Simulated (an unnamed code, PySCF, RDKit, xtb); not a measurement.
# C2H4FNaSn: a search for the lowest isomer, part 3 of 3

Task: start from the formula C2H4FNaSn, draw up candidate structures, narrow them down in stages, and characterise the one that lies lowest at 298.15 K.

xtb, the unnamed code and PySCF; isolated molecules. The steps go on from the part before.

### 14 Density, orbitals and dipole (PBE0/def2-TZVPD)

input.yaml reads:

```yaml
crystal:
  periodic: [false, false, false]
  atoms:
    - symbol: C
      position_ang: [0.028737, 0.797743, -0.122629]
    - symbol: C
      position_ang: [0.012178, 2.094638, -0.518490]
    - symbol: F
      position_ang: [0.971209, -0.169682, 2.598439]
    - symbol: Na
      position_ang: [1.320330, 1.786724, 1.996093]
    - symbol: Sn
      position_ang: [-0.992345, -0.091055, 1.738320]
    - symbol: H
      position_ang: [-1.015077, 1.674099, 2.381402]
    - symbol: H
      position_ang: [0.523401, 0.087513, -0.818919]
    - symbol: H
      position_ang: [0.440664, 2.447182, -1.478989]
    - symbol: H
      position_ang: [-0.496545, 2.875634, 0.084831]
basis:
  gaussian: {orbitals: def2-TZVPD}
hamiltonian: {xc: {name: PBE0}}
output: {forces: true, orbitals: {seedname: orbitals}}
magnetization: {spin_polarized: false, initial_magnetization: 0}
```

Run with:

```console
$ dft run input.yaml --threads 2 --pin off --max-ram 4350MiB --events-out events.jsonl --progress --plain --runs-dir runs
```

The program printed, cut to the lines that bear on the results:

```text
Warning: RAYON_NUM_THREADS=2 ignored (pool sized by the plan → 2); use --threads N
Functional definition: PBE0
  name "PBE0"
[...]
1567 factors; their error is unknown
[...]
mean field -15099.23721284 eV, -554.8867329414 hartree, gradient 4.3e-5 eV, S^2 0.000000; 0 other end points of the search recorded, 0 dependent functions left out
[...]
reference -15099.23725976 eV, -554.8867346657 hartree; 29, 29 occupied and 212, 212 virtual orbitals, 1567 factors
[...]
Atom 4 at    -0.992345    -0.091055     1.738320 Å, force     0.463934     0.440681    -0.108166 eV/Å
Atom 5 at    -1.015077     1.674099     2.381402 Å, force     0.050706    -0.275093    -0.081104 eV/Å
Atom 6 at     0.523401     0.087513    -0.818919 Å, force    -0.238454     0.385483     0.324510 eV/Å
Atom 7 at     0.440664     2.447182    -1.478989 Å, force    -0.216754    -0.214820     0.513490 eV/Å
Atom 8 at    -0.496545     2.875634     0.084831 Å, force     0.270994    -0.438269    -0.305403 eV/Å
Dipole moment:     0.698471     0.872312    -0.099114 e Å
```

It took 8.7 s on 2 threads of Arm Neoverse V2, shared host; peak memory 0.78 GiB.

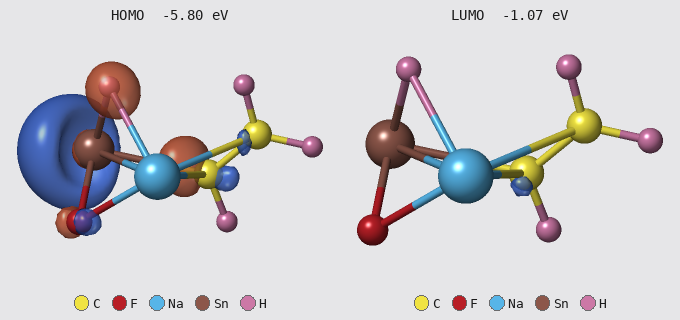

Frontier orbitals of this run, surfaces at ±0.2 Å^-3/2.

### 15 Frequencies after a tight-binding relaxation (GFN2-xTB)

start.xyz reads:

```xyz
9
c698a
C      0.028737     0.797743    -0.122629
C      0.012178     2.094638    -0.518490
F      0.971209    -0.169682     2.598439
Na     1.320330     1.786724     1.996093
Sn    -0.992345    -0.091055     1.738320
H     -1.015077     1.674099     2.381402
H      0.523401     0.087513    -0.818919
H      0.440664     2.447182    -1.478989
H     -0.496545     2.875634     0.084831
```

Run with:

```console
$ xtb start.xyz --gfn 2 --ohess tight
```

The program printed, cut to the lines that bear on the results:

```text
[...]
         ::                     SUMMARY                     ::
         :::::::::::::::::::::::::::::::::::::::::::::::::::::
         :: total energy             -13.427705038109 Eh    ::
         :: gradient norm              0.000090585110 Eh/a0 ::
         :: HOMO-LUMO gap              3.091814350581 eV    ::
         ::.................................................::
         :: SCC energy               -13.537283266404 Eh    ::
         :: -> isotropic ES            0.071462261929 Eh    ::
         :: -> anisotropic ES          0.007594274668 Eh    ::
         :: -> anisotropic XC          0.007458019170 Eh    ::
         :: -> dispersion             -0.007312796406 Eh    ::
         :: repulsion energy           0.109578228295 Eh    ::
         :: add. restraining           0.000000000000 Eh    ::
         :: total charge               0.000000000000 e     ::
         :::::::::::::::::::::::::::::::::::::::::::::::::::::
[...]
          | TOTAL ENERGY              -13.427705038131 Eh   |
          | TOTAL ENTHALPY            -13.372963171608 Eh   |
          | TOTAL FREE ENERGY         -13.416808447304 Eh   |
          | GRADIENT NORM               0.000090504490 Eh/α |
[...]
```

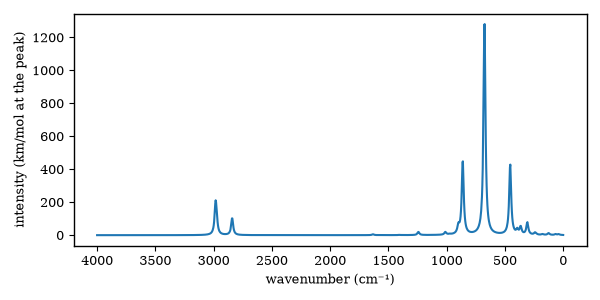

Harmonic infrared spectrum, unscaled, lines broadened by 10 cm⁻¹.

### 16 Electronic excitations (TD-B3LYP/def2-SVPD)

An in-house driver calls PySCF's response routines at TD-B3LYP/def2-SVPD; it has no typed input.

The program printed:

```text
coarse grid: 39688 points
cycle   1  E = -551.4039717943  dE = -1.966e+01  |g| = 3.296e+00  |ddm| = 1.629e+01
cycle   2  E = -455.8179428564  dE =  9.559e+01  |g| = 1.093e+01  |ddm| = 8.501e+01
cycle   3  E = -554.7602870505  dE = -9.894e+01  |g| = 9.623e-01  |ddm| = 8.496e+01
cycle   4  E = -554.3089159336  dE =  4.514e-01  |g| = 1.781e+00  |ddm| = 2.670e+00
cycle   5  E = -554.9984281759  dE = -6.895e-01  |g| = 2.008e-01  |ddm| = 1.657e+00
cycle   6  E = -555.0054184273  dE = -6.990e-03  |g| = 1.344e-01  |ddm| = 4.017e-01
cycle   7  E = -555.0091051617  dE = -3.687e-03  |g| = 5.470e-02  |ddm| = 1.957e-01
cycle   8  E = -555.0099969580  dE = -8.918e-04  |g| = 9.308e-03  |ddm| = 8.938e-02
cycle   9  E = -555.0100213366  dE = -2.438e-05  |g| = 2.492e-03  |ddm| = 2.015e-02
cycle  10  E = -555.0100232465  dE = -1.910e-06  |g| = 7.073e-04  |ddm| = 4.759e-03
final grid: 80872 points
cycle  11  E = -555.0100849397  dE = -2.221e-07  |g| = 9.848e-04  |ddm| = 1.053e-02
cycle  12  E = -555.0100843885  dE =  5.513e-07  |g| = 1.705e-03  |ddm| = 3.992e-03
cycle  13  E = -555.0100852352  dE = -8.468e-07  |g| = 2.346e-04  |ddm| = 2.388e-03
cycle  14  E = -555.0100852507  dE = -1.543e-08  |g| = 3.608e-05  |ddm| = 3.129e-04
cycle  15  E = -555.0100852510  dE = -3.577e-10  |g| = 9.623e-06  |ddm| = 6.622e-05
converged SCF energy = -555.0100852510

Static polarisability (au): isotropic 85.890, principal 70.145 81.971 105.556

Singlet excitations
state   eV       nm        f      main configurations
  1   3.6058    343.8   0.01377   H->L 0.90, H->L+1 0.09
  2   3.7746    328.5   0.03371   H->L+1 0.89, H->L 0.09
  3   4.7825    259.2   0.00731   H-1->L+1 0.37, H->L+2 0.26, H-1->L 0.26
  4   4.8289    256.8   0.02083   H-1->L 0.66, H->L+2 0.27
  5   4.9019    252.9   0.00831   H-1->L+1 0.57, H->L+2 0.33
  6   5.1358    241.4   0.06524   H->L+3 0.74, H->L+4 0.13
  7   5.2578    235.8   0.06128   H->L+4 0.75, H->L+3 0.17
  8   5.5399    223.8   0.03700   H->L+5 0.89

Triplet excitations (Tamm-Dancoff, eV): 3.1592 3.4477 4.1770
```

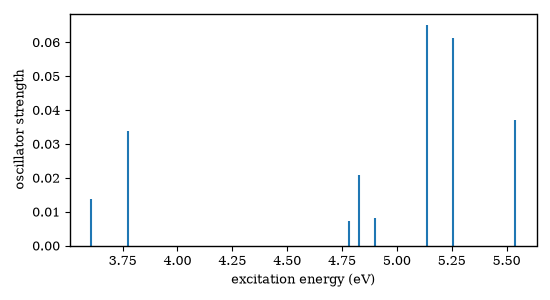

Vertical excitations as sticks.

The roots found:

```
excited state  energy (eV)  strength
            1        3.606    0.0138
            2        3.775    0.0337
            3        4.782    0.0073
            4        4.829    0.0208
            5        4.902    0.0083
            6        5.136    0.0652
            7        5.258    0.0613
            8        5.540    0.0370
```

### 17 The cation at the same geometry (PBE0/def2-TZVPD)

input.yaml reads:

```yaml
crystal:
  periodic: [false, false, false]
  atoms:
    - {symbol: C, position_ang: [0.028737, 0.797743, -0.122629]}
    - {symbol: C, position_ang: [0.012178, 2.094638, -0.518490]}
    - {symbol: F, position_ang: [0.971209, -0.169682, 2.598439]}
    - {symbol: Na, position_ang: [1.320330, 1.786724, 1.996093]}
    - {symbol: Sn, position_ang: [-0.992345, -0.091055, 1.738320]}
    - {symbol: H, position_ang: [-1.015077, 1.674099, 2.381402]}
    - {symbol: H, position_ang: [0.523401, 0.087513, -0.818919]}
    - {symbol: H, position_ang: [0.440664, 2.447182, -1.478989]}
    - {symbol: H, position_ang: [-0.496545, 2.875634, 0.084831]}
basis:
  gaussian:
    orbitals: def2-TZVPD
total_charge: 1
magnetization:
  spin_polarized: true
  initial_magnetization: 1
hamiltonian:
  xc: pbe0
```

Run with:

```console
$ dft run input.yaml --threads 2 --pin off --max-ram 4350MiB --events-out events.jsonl --progress --plain --runs-dir runs
```

The program printed, cut to the lines that bear on the results:

```text
Warning: RAYON_NUM_THREADS=2 ignored (pool sized by the plan → 2); use --threads N
Functional definition: PBE0
  name "PBE0"
[...]
1567 factors; their error is unknown
[...]
mean field -15091.53162769 eV, -554.6035579101 hartree, gradient 4.2e-5 eV, S^2 0.756471; 2 other end points of the search recorded, 0 dependent functions left out
reference -15091.53167003 eV, -554.6035594661 hartree; 29, 28 occupied and 212, 213 virtual orbitals, 1567 factors
Total energy: -15091.53167003 eV, -554.6035594661 hartree
```

Wall time 17 s (2 threads of Arm Neoverse V2, shared host); peak memory 0.94 GiB.

Difference from the parent: 7.71 eV.

### 18 The anion at the same geometry (PBE0/def2-TZVPD)

Changes to input.yaml since step 17:

```diff
@@ -15,3 +15,3 @@
     orbitals: def2-TZVPD
-total_charge: 1
+total_charge: -1
 magnetization:
@@ -20,2 +20,4 @@
 hamiltonian:
-  xc: pbe0
+  xc: {name: PBE0}
+scf:
+  lower_state_search: off
```

Run with:

```console
$ dft run input.yaml --threads 2 --pin off --max-ram 4350MiB --events-out events.jsonl --progress --plain --runs-dir runs
```

The program printed, cut to the lines that bear on the results:

```text
Warning: RAYON_NUM_THREADS=2 ignored (pool sized by the plan → 2); use --threads N
Functional definition: PBE0
  name "PBE0"
[...]
1567 factors; their error is unknown
[...]
mean field -15099.55450289 eV, -554.8983931355 hartree, gradient 3.0e-6 eV, S^2 0.750189; 0 other end points of the search recorded, 0 dependent functions left out
reference -15099.55456898 eV, -554.8983955644 hartree; 30, 29 occupied and 211, 212 virtual orbitals, 1567 factors
Total energy: -15099.55456898 eV, -554.8983955644 hartree
Checks for a lower state left out: stability, starts, cluster_reference, orbital_swaps, neighbouring_geometries, increment
```

Wall time 11 s (2 threads of Arm Neoverse V2, shared host); peak memory 0.87 GiB.

Parent less the species with the added electron: 0.32 eV.

### 19 The triplet at the same geometry (PBE0/def2-TZVPD)

Changes to input.yaml since step 18:

```diff
@@ -15,9 +15,6 @@
     orbitals: def2-TZVPD
-total_charge: -1
 magnetization:
   spin_polarized: true
-  initial_magnetization: 1
+  initial_magnetization: 2
 hamiltonian:
   xc: {name: PBE0}
-scf:
-  lower_state_search: off
```

Run with:

```console
$ dft run input.yaml --threads 2 --pin off --max-ram 4350MiB --events-out events.jsonl --progress --plain --runs-dir runs
```

The program printed, cut to the lines that bear on the results:

```text
Warning: RAYON_NUM_THREADS=2 ignored (pool sized by the plan → 2); use --threads N
Functional definition: PBE0
  name "PBE0"
[...]
1567 factors; their error is unknown
[...]
mean field -15096.04254339 eV, -554.7693310043 hartree, gradient 1.1e-5 eV, S^2 2.007127; 7 other end points of the search recorded, 0 dependent functions left out
reference -15096.04260831 eV, -554.7693333902 hartree; 30, 28 occupied and 211, 213 virtual orbitals, 1567 factors
Total energy: -15096.04260831 eV, -554.7693333902 hartree
```

It took 26 s on 2 threads of Arm Neoverse V2, shared host; peak memory 0.96 GiB.

It lies 3.19 eV above the singlet.

### 20 What came out

The summary covers parts 1 to 3.

```
                                                      quantity                                                                                value
                                        lowest structure found                                           [CH2][CH]1[Na]2[H][Sn]1[F]2 ‡, singlet, C1
                                                 next finalist                         [CH2]1[CH2][Sn][F][Na]1 ‡, singlet, 1.7 kcal/mol higher in G
                     share at equilibrium, among the finalists                                                                               94.9 %
                                                        funnel  72 starts, 54 minima at GFN2-xTB, 15 screening runs, 4 rescued, 6 relaxed, 4 ranked
harmonic wavenumbers, lowest and highest (PBE-D3(BJ)/def2-SVP)                                                                     96 and 3064 cm⁻¹
                           rotational constants, same geometry                                                       0.09916, 0.06376, 0.04346 cm⁻¹
                               dipole moment (PBE0/def2-TZVPD)                                                                               5.39 D
                                 HOMO energy (PBE0/def2-TZVPD)                                                                             -5.80 eV
                                 LUMO energy (PBE0/def2-TZVPD)                                                                             -1.07 eV
                               HOMO–LUMO gap (PBE0/def2-TZVPD)                                                                              4.73 eV
                        lowest excitation (TD-B3LYP/def2-SVPD)                                                                  3.61 eV (f = 0.014)
                  strongest of the states computed, same level                                                                  5.14 eV (f = 0.065)
           lowest triplet excitation, same level, Tamm-Dancoff                                                                              3.16 eV
                                    vertical ionisation energy                                                                              7.71 eV
                                    vertical electron affinity                                                                              0.32 eV
                                 vertical triplet less singlet                                                                             +3.19 eV
```

What this shows: The lowest structure found is `[CH2][CH]1[Na]2[H][Sn]1[F]2` ‡. The margin, 1.7 kcal/mol, is modest. The thermal terms turn the order: in electronic energy alone `[CH2]1[CH2][Sn][F][Na]1` ‡ is lowest. HF/def2-SVP already puts its bonding pattern lowest among the structures in one piece; PBE-D3(BJ)/def2-SVP and MP2/def2-SVP favour the singlet [CH2]1[CH2][Sn][F][Na]1 ‡. Spin-orbit coupling, which matters for elements this heavy, is left out. 2 minima inside the window were never screened. Lowest found is not proven lowest: the search is finite, and each finalist counts with one conformer. Patterns outside the rules of the enumeration were met only by chance. Bonds to the alkali or alkaline-earth atom are largely ionic, and its place along soft bends is ill-defined.

‡ marks the bonded skeleton alone, with all bonds drawn single: no Lewis structure was assigned that passes a check against the bond lengths.
